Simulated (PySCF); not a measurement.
# Run report: C$_{4}$H$_{10}$N$_{2}$, excited-state calculation

System: C$_{4}$H$_{10}$N$_{2}$.
Method: TDDFT CAM-B3LYP/def2-SVPD, vertical, gas phase, core orbitals frozen in the response (PySCF 2.14.0).

The geometry comes from this level: GFN2-xTB, normal-mode sample at 300 K. It belongs to a series of runs on one base structure; here: normal-mode sample 2 at 300 K.

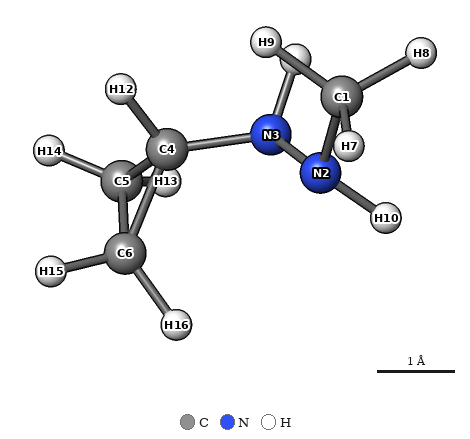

*The input geometry (ball-and-stick view, seen at a tilt; atoms are numbered from 1 in the order of the input).*

**Input**
```
{"job": {"kind": "uv", "xc": "CAM-B3LYP", "basis": "def2-SVPD", "nstates": 5, "ntriplets": 2}, "charge": 0, "multiplicity": 1}
C      2.366066    -0.496564    -0.190892
N      1.176744    -0.155277    -0.885747
N      0.295719     0.724334    -0.151589
C     -0.747963     0.085298     0.468791
C     -2.077166     0.769070     0.414027
C     -1.818275    -0.530114    -0.334255
H      2.688165    -1.512147    -0.729192
H      3.161283     0.438681    -0.330323
H      2.049847    -0.748121     0.967889
H      1.378936     0.193723    -1.868244
H      0.918937     1.290259     0.466449
H     -0.530114    -0.321134     1.484237
H     -2.218300     1.827254     0.043714
H     -2.681800     0.683562     1.281504
H     -2.390609    -1.354775     0.045034
H     -1.716080    -0.663928    -1.480642
```

The first line tells a small driver script what to run in PySCF; the rest is the geometry in Å.

Launched with:
```bash
OMP_NUM_THREADS=1 python <driver script> task.json out
```

**What the program printed**
```
coarse grid: 12672 points
cycle   1  E = -267.4243719297  dE =  7.157e-01  |g| = 3.112e-01  |ddm| = 5.419e+00
cycle   2  E = -267.4400909551  dE = -1.572e-02  |g| = 2.323e-01  |ddm| = 1.517e+00
cycle   3  E = -267.4522794183  dE = -1.219e-02  |g| = 5.065e-02  |ddm| = 5.046e-01
cycle   4  E = -267.4528522628  dE = -5.728e-04  |g| = 1.364e-02  |ddm| = 1.385e-01
cycle   5  E = -267.4528921390  dE = -3.988e-05  |g| = 5.843e-03  |ddm| = 3.512e-02
cycle   6  E = -267.4529005582  dE = -8.419e-06  |g| = 8.420e-04  |ddm| = 1.664e-02
final grid: 120536 points
cycle   7  E = -267.4974867312  dE = -3.456e-05  |g| = 3.208e-03  |ddm| = 7.513e-02
cycle   8  E = -267.4974870000  dE = -2.688e-07  |g| = 3.197e-03  |ddm| = 1.596e-02
cycle   9  E = -267.4974894238  dE = -2.424e-06  |g| = 2.352e-04  |ddm| = 5.533e-03
cycle  10  E = -267.4974894334  dE = -9.565e-09  |g| = 1.755e-04  |ddm| = 1.229e-03
cycle  11  E = -267.4974894405  dE = -7.098e-09  |g| = 2.246e-05  |ddm| = 3.012e-04
cycle  12  E = -267.4974894407  dE = -1.702e-10  |g| = 7.717e-06  |ddm| = 1.319e-04
```

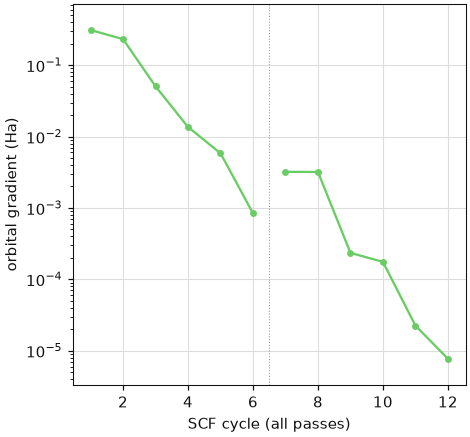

*Convergence of the self-consistent field: orbital gradient against the SCF cycle. The dotted line marks the change from a coarse to the final integration grid.*

The first 6 cycles use a coarse grid, the final grid takes over at cycle 7, and the field converges after 12 cycles in all.

```
converged SCF energy = -267.4974894407

Static polarisability (au): isotropic 70.143, principal 61.445 66.659 82.325

Singlet excitations
state   eV       nm        f      main configurations
  1   5.5936    221.7   0.01054   H->L 0.83
  2   6.1216    202.5   0.00173   H->L+1 0.60, H-1->L 0.20
  3   6.5274    189.9   0.01183   H-1->L 0.53, H->L+1 0.13, H->L+2 0.11
  4   6.8545    180.9   0.00754   H->L+3 0.44, H->L+5 0.11, H-1->L 0.11
  5   6.9843    177.5   0.04696   H-1->L+1 0.45, H->L+3 0.15, H->L+5 0.13

Triplet excitations (Tamm-Dancoff, eV): 5.3218 5.8317
```

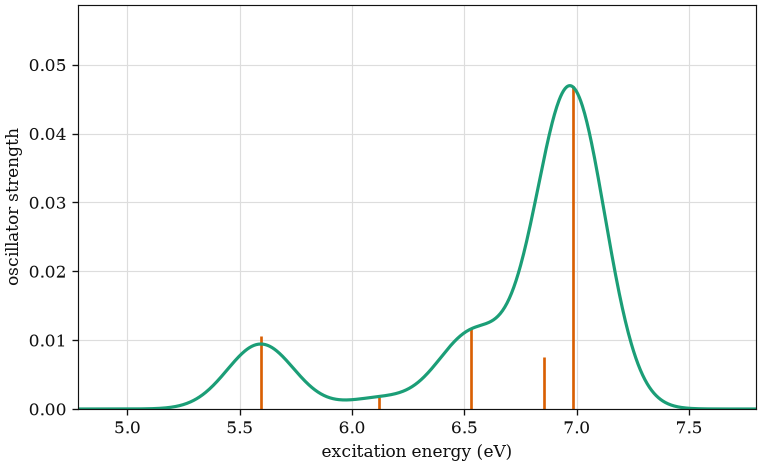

*Computed excitations as sticks (degenerate states added up, dark ones marked on the axis), with a Gaussian envelope of 0.35 eV full width at half maximum, scaled to the tallest.*

Of the 5 states the lowest lies at 5.59 eV (f = 0.011); the strongest line is at 6.98 eV, or 178 nm (f = 0.047).

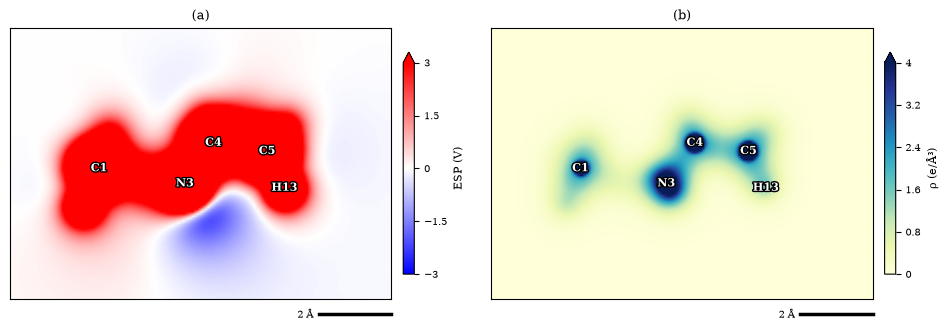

*(a) electrostatic potential; (b) total electron density on the plane of atoms N3, C4 and C5.*

The section cuts through C, N and H sites. C–C (1.50 Å): ρ at the midpoint is about 1.7 e/Å³.

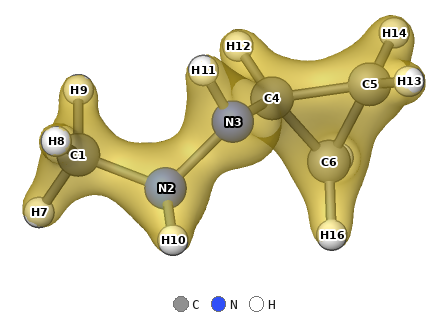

*Isosurface of the total electron density at 1 e/Å³ (yellow), seen at an oblique angle.*

At this value the surface is in one piece. On the grid the lowest density along these lines, outside the cores, is 2.1 e/Å³ (C–N, 1.37 Å), 2 e/Å³ (N–N, 1.45 Å), 1.7 e/Å³ (C–C, 1.47 Å) and 2.1 e/Å³ (N–H, 1.04 Å).

**Results in brief**

- outcome: converged
- total energy: −267.497489 hartree
- HOMO: −7.53 eV
- LUMO: 1.27 eV
- dipole moment: 1.10 D
- mean polarisability: 70.14 a.u.
- lowest singlet excitation: 5.59 eV
- hardware: 1 CPU thread, shared host
- wall time: 34 s
- peak memory: 0.93 GiB
